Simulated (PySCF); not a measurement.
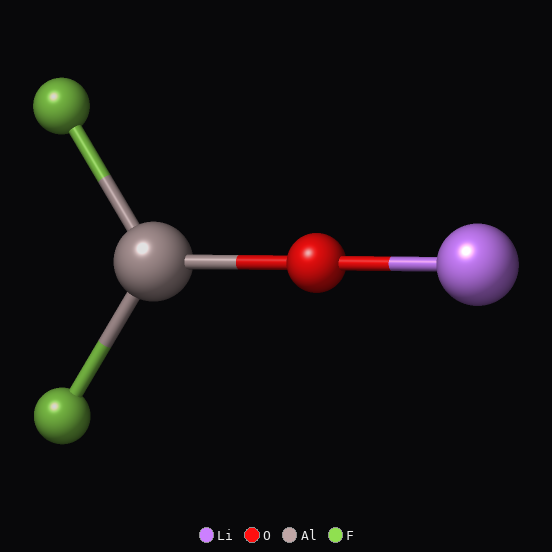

The computed structure is the end point of a PBE0-D4/def2-TZVP optimisation. No frequency run is at hand to confirm it as a minimum. Method: RHF-CCSD(T), frozen core/def2-TZVPP, density fitting (PySCF 2.14.0).

### What is the T1 diagnostic?

0.013.

Cost: the CCSD(T)/def2-TZVPP run behind this (5 atoms in its input) needed 2.5 min on 2 threads of AMD EPYC 7B13. The host was shared with other jobs.
